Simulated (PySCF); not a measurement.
# C₂H₆O₄Si: a tour of settings, part 2 of 2

PySCF 2.14.0. Atoms count from 0. The steps go on from the part before.

### Step 5. Indirect couplings: PBE0/def2-TZVP

What the job is given:

```
{"job": {"kind": "j", "xc": "PBE0", "basis": "def2-TZVP", "scf": {"max_cycle": 63}}, "charge": 0, "multiplicity": 1}
C      2.382933     0.070581     0.637052
O      1.036510     0.353211     0.761215
C      0.212919    -0.403312     0.116399
O      0.561176    -1.316629    -0.537427
Si    -1.571967     0.037308     0.362174
O     -2.415163    -0.536992    -0.838980
O     -1.653180     1.599987     0.332146
H      2.872061     0.592634     1.411477
H      2.544345    -0.972619     0.722975
H      2.736120     0.395235    -0.307092
H     -2.044384    -0.494939     1.587055
H     -2.202484    -1.355898    -1.213283
H     -2.463141     2.031904     0.212390
```

Method: PBE0/def2-TZVP indirect spin-spin coupling, non-relativistic, gas phase.

Output:

```text
final grid: 111408 points
cycle   1  E = -669.6633964495  dE =  1.604e+00  |g| = 1.260e+00  |ddm| = 2.884e+00
cycle   2  E = -669.2155449588  dE =  4.479e-01  |g| = 2.012e+00  |ddm| = 1.864e+00
cycle   3  E = -669.9167942475  dE = -7.012e-01  |g| = 2.929e-01  |ddm| = 1.304e+00
cycle   4  E = -669.9303476129  dE = -1.355e-02  |g| = 1.216e-01  |ddm| = 2.100e-01
cycle   5  E = -669.9328323034  dE = -2.485e-03  |g| = 1.838e-02  |ddm| = 6.768e-02
cycle   6  E = -669.9329022041  dE = -6.990e-05  |g| = 4.468e-03  |ddm| = 1.722e-02
cycle   7  E = -669.9329060895  dE = -3.885e-06  |g| = 1.258e-03  |ddm| = 4.119e-03
cycle   8  E = -669.9329063408  dE = -2.513e-07  |g| = 5.001e-04  |ddm| = 8.440e-04
cycle   9  E = -669.9329063817  dE = -4.095e-08  |g| = 1.346e-04  |ddm| = 3.306e-04
cycle  10  E = -669.9329063852  dE = -3.454e-09  |g| = 2.990e-05  |ddm| = 1.141e-04
cycle  11  E = -669.9329063853  dE = -1.721e-10  |g| = 9.471e-06  |ddm| = 2.415e-05
converged SCF energy = -669.9329063853

Indirect spin-spin couplings (Hz)
  i      j    bonds     total        FC       PSO       DSO        SD
  0 C    1 O    1     21.204    22.222    -0.879    -0.139         -
  0 C    2 C    2     -3.463    -3.047    -0.386    -0.029         -
  0 C    3 O    3     -3.469    -3.861     0.396    -0.004         -
  0 C    4 Si   3     -2.441    -2.288    -0.069     0.055    -0.139
  0 C    7 H    1    131.942   130.612     0.454     0.876         -
  0 C    8 H    1    128.817   127.504     0.354     0.959         -
  0 C    9 H    1    130.134   128.784     0.424     0.926         -
  0 C   12 H    5     -0.165    -0.074     0.329    -0.420         -
  1 O    2 C    1     41.723    34.263     7.666    -0.206         -
  1 O    4 Si   2     31.390    30.836     0.505     0.020     0.028
  1 O    7 H    2    -12.769   -12.191    -0.615     0.038         -
  1 O    8 H    2     -1.832    -1.114    -0.818     0.100         -
  1 O    9 H    2     -2.107    -1.467    -0.730     0.090         -
  1 O   10 H    3     -0.591    -0.564    -0.060     0.033         -
  1 O   12 H    4      0.762     0.712    -0.200     0.250         -
  2 C    3 O    1     27.371    13.073    14.432    -0.134         -
  2 C    4 Si   1   -107.076  -105.805     0.364    -0.229    -1.406
  2 C    5 O    2     -0.854    -0.963     0.117    -0.008         -
  2 C    6 O    2    -11.154   -11.188     0.058    -0.024         -
  2 C    7 H    3      8.140     8.367     0.361    -0.588         -
  2 C    8 H    3      3.134     3.447    -0.388     0.075         -
  2 C    9 H    3      0.958     1.143    -0.088    -0.097         -
  2 C   10 H    2     20.916    20.933    -0.084     0.068         -
  2 C   11 H    3     -0.061     0.042    -0.269     0.166         -
  2 C   12 H    3      5.809     5.967     0.414    -0.572         -
  3 O    4 Si   2      9.406     7.060     1.451    -0.006     0.901
  3 O    7 H    4     -0.417    -0.700     0.010     0.273         -
  3 O    8 H    4     -0.217    -0.483     0.458    -0.193         -
  3 O   10 H    3     -0.322    -0.262    -0.221     0.161         -
  3 O   11 H    4      0.158     0.023     0.331    -0.196         -
  3 O   12 H    4     -0.430    -0.515    -0.224     0.309         -
  4 Si   5 O    1     -7.655    -1.137    -6.928     0.066     0.344
  4 Si   6 O    1     -9.392    -2.654    -7.110     0.067     0.305
  4 Si   7 H    4      0.433     0.418    -0.159     0.190    -0.016
  4 Si   8 H    4      0.812     0.857    -0.150     0.166    -0.061
  4 Si   9 H    4      0.554     0.560    -0.138     0.173    -0.041
  4 Si  10 H    1   -181.968  -182.595     1.639    -0.595    -0.418
  4 Si  11 H    2     -2.304    -3.106     0.449     0.532    -0.178
  4 Si  12 H    2      0.388    -0.475     0.411     0.571    -0.119
  5 O   10 H    2    -10.966   -11.268     0.093     0.209         -
  5 O   11 H    1    -95.355   -82.041   -12.742    -0.572         -
  5 O   12 H    3      0.234     0.245    -0.063     0.051         -
  6 O    9 H    5     -0.198    -0.210    -0.044     0.056         -
  6 O   10 H    2     -6.341    -6.669     0.096     0.233         -
  6 O   11 H    3     -0.719    -0.909    -0.290     0.480         -
  6 O   12 H    1    -94.201   -80.581   -13.044    -0.577         -
  7 H    8 H    2    -10.761   -10.278     2.371    -2.854         -
  7 H    9 H    2    -11.273   -10.802     2.423    -2.893         -
  7 H   11 H    6     -0.243     0.005     0.881    -1.129         -
  7 H   12 H    6     -0.258    -0.007     1.038    -1.289         -
  8 H    9 H    2    -13.005   -12.649     2.113    -2.469         -
  8 H   12 H    6     -0.315     0.031     1.297    -1.643         -
  9 H   10 H    5     -0.301     0.026     0.993    -1.320         -
  9 H   12 H    6     -0.213     0.040     1.008    -1.261         -
 10 H   11 H    3     -0.867    -0.271     1.438    -2.034         -
 10 H   12 H    3     -1.403    -0.820     1.282    -1.865         -
 11 H   12 H    4     -0.859    -0.159     2.382    -3.082         -
```

It took 45 s on 1 thread of Arm Neoverse V2, shared host; peak memory 0.97 GiB.

All coordinates were scaled by 0.97, so these values belong to a distorted geometry and are kept out of the summary. Its HOMO lies at -7.53 eV, against -5.96 eV in step 3 (revPBE/IGLO-II), a different level, so the two don't compare directly.

### Step 6. Ultraviolet spectrum: B3LYP/6-31G

What the job is given:

```
{"job": {"kind": "uv", "xc": "B3LYP", "basis": "6-31G", "nstates": 12, "ntriplets": 0, "tda": false, "scf": {"aux": "def2-qzvpp-jkfit"}}, "charge": 0, "multiplicity": 1}
C      2.456632     0.072764     0.656755
O      1.068567     0.364135     0.784758
C      0.219504    -0.415786     0.119999
O      0.578532    -1.357349    -0.554048
Si    -1.620585     0.038462     0.373375
O     -2.489859    -0.553600    -0.864928
O     -1.704309     1.649471     0.342419
H      2.960888     0.610963     1.455131
H      2.623036    -1.002700     0.745335
H      2.820742     0.407459    -0.316590
H     -2.107612    -0.510246     1.636139
H     -2.270602    -1.397833    -1.250807
H     -2.539321     2.094746     0.218959
```

Method: TDDFT B3LYP/6-31G, vertical, gas phase, core orbitals frozen in the response.

Output:

```text
final grid: 111408 points
cycle   1  E = -669.7397276064  dE =  1.418e+00  |g| = 1.336e+00  |ddm| = 3.584e+00
cycle   2  E = -668.8222495892  dE =  9.175e-01  |g| = 2.522e+00  |ddm| = 3.475e+00
cycle   3  E = -670.0509186603  dE = -1.229e+00  |g| = 4.568e-01  |ddm| = 2.623e+00
cycle   4  E = -670.0898375970  dE = -3.892e-02  |g| = 1.463e-01  |ddm| = 5.032e-01
cycle   5  E = -670.0937438237  dE = -3.906e-03  |g| = 2.651e-02  |ddm| = 1.226e-01
cycle   6  E = -670.0939278594  dE = -1.840e-04  |g| = 6.483e-03  |ddm| = 3.342e-02
cycle   7  E = -670.0939366253  dE = -8.766e-06  |g| = 2.841e-03  |ddm| = 8.662e-03
cycle   8  E = -670.0939381087  dE = -1.483e-06  |g| = 3.994e-04  |ddm| = 2.477e-03
cycle   9  E = -670.0939381448  dE = -3.614e-08  |g| = 9.977e-05  |ddm| = 5.537e-04
cycle  10  E = -670.0939381466  dE = -1.774e-09  |g| = 4.853e-05  |ddm| = 1.242e-04
cycle  11  E = -670.0939381470  dE = -4.538e-10  |g| = 1.087e-05  |ddm| = 5.047e-05
converged SCF energy = -670.0939381470

Static polarisability (au): isotropic 49.900, principal 38.452 51.609 59.638

Singlet excitations
state   eV       nm        f      main configurations
  1   5.0608    245.0   0.00488   H->L 0.95
  2   6.8636    180.6   0.00149   H-2->L 0.86
  3   7.1299    173.9   0.02639   H->L+1 0.56, H-1->L 0.38
  4   7.2846    170.2   0.00843   H-3->L 0.90
  5   7.4463    166.5   0.00395   H-4->L 0.81
  6   7.6187    162.7   0.05198   H-1->L 0.52, H->L+1 0.34
  7   7.6792    161.5   0.01292   H->L+2 0.92
  8   8.1263    152.6   0.00596   H-5->L 0.85, H-6->L 0.08
  9   8.2362    150.5   0.00168   H-6->L 0.85, H-5->L 0.10
 10   8.5135    145.6   0.00083   H-1->L+1 0.88
 11   8.5508    145.0   0.00760   H-2->L+1 0.62, H-3->L+1 0.13, H-1->L+1 0.09
 12   8.7703    141.4   0.02439   H-3->L+2 0.42, H-3->L+1 0.39
```

Wall time 12 s (1 thread of Arm Neoverse V2, shared host); peak memory 0.54 GiB.

The orbitals next to the gap, with their largest atomic shares:

```
orbital     eV                         atoms
 HOMO−3  -8.94              O6 57 %, O5 40 %
 HOMO−2  -8.75     O5 30 %, O6 26 %, O3 15 %
 HOMO−1  -8.45      O1 52 %, O3 32 %, H9 6 %
   HOMO  -7.36     O3 55 %, C2 10 %, Si4 9 %
   LUMO  -0.69    C2 43 %, O3 27 %, Si4 11 %
 LUMO+1   1.00    Si4 54 %, O5 13 %, H11 8 %
 LUMO+2   1.20  Si4 28 %, H12 19 %, H11 16 %
```

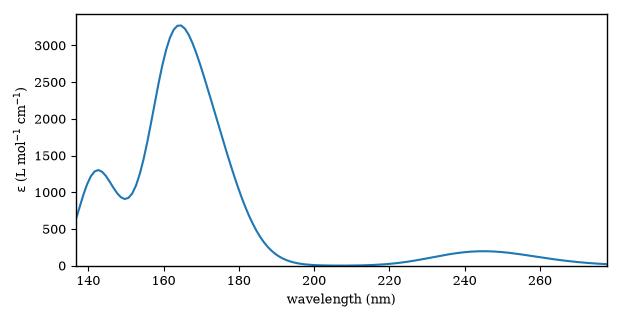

Absorption spectrum: each of the 12 states is a Gaussian band of 0.4 eV half-width at 1/e. Beyond the last state computed it falls off for lack of states.

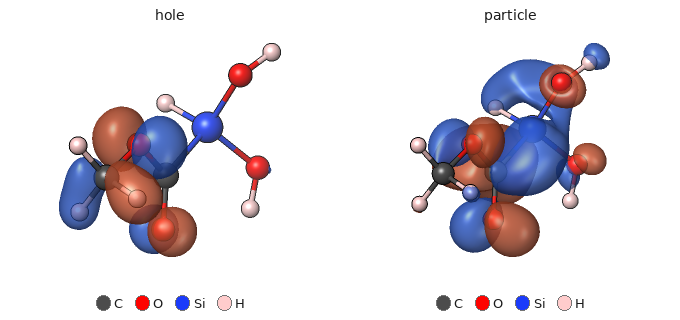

Leading natural transition orbitals of singlet state 6: the electron leaves the hole (left) for the particle orbital (right).

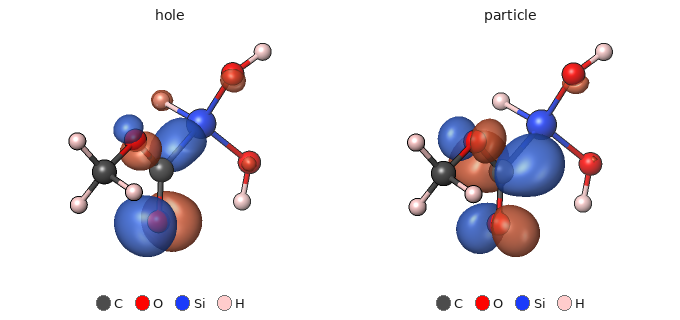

Leading natural transition orbitals of singlet state 1: the electron leaves the hole (left) for the particle orbital (right).

Ground-state properties from the same run:

| property | computed |
| --- | --- |
| dipole moment (D) | 1.06 |
| polarisability (Å³) | 7.39 |
| HOMO–LUMO gap (eV) | 6.68 |
| −ε(HOMO) (eV) | 7.36 |

### Step 7. What came out

The summary covers parts 1 to 2.

| quantity | value |
| --- | --- |
| ¹³C shifts against TMS (PBE0/def2-SVPD) | 178.6, 48.3 ppm |
| ¹H shifts against TMS (PBE0/def2-SVPD, means over atoms taken as alike) | 5.34, 3.94, 2.07 ppm |
| ¹⁷O shifts against H2O (PBE0/def2-SVPD, means over atoms taken as alike) | 443.7, 193.2, 35.8 ppm |
| ²⁹Si shifts against TMS (PBE0/def2-SVPD) | -81.2 ppm |
| surface potential, least and greatest | -1.41 V and 2.43 V |
| largest coupling of the table (revPBE/IGLO-II) | ¹J(Si,H) Si4–H10, -219.0 Hz |
| lowest singlet (B3LYP/6-31G) | 5.06 eV (245 nm), f = 0.005 |
| brightest single state of those computed | state 6, 7.62 eV, f = 0.052 |
| property runs in this session | 5, of which 1 failed and 1 gave unsound results |

What this shows: Single values in the summary come from the first run of each kind that ended normally (PBE0/def2-SVPD; revPBE/IGLO-II; B3LYP/6-31G), which need not be the best level. At PBE0/def2-SVPD: The widest tensor belongs to O3: span 775 ppm, with a paramagnetic part of -497 ppm. At PBE0/def2-SVPD, counted by nearest atom on the grid, the HOMO lies on O3 52 %; C2 14 %, the LUMO on C2 38 %; O3 21 %. In the run at revPBE/IGLO-II, the largest coupling of the table is Si4–H10, -219.0 Hz, of which the Fermi-contact term gives -219.5 Hz. Couplings across rotatable bonds belong to this one conformer; where others are populated, the observed values are averages. The first singlet state (HOMO→LUMO 0.95) lies at 5.06 eV and is weak; of the 12 states computed, the strongest absorption comes from state 6 at 7.62 eV. States above −ε(HOMO) lie where TDDFT describes them poorly and they hang on the basis; the brightest is among them. The basis of B3LYP/6-31G has no diffuse functions, so Rydberg states are missing and the high states are unreliable.
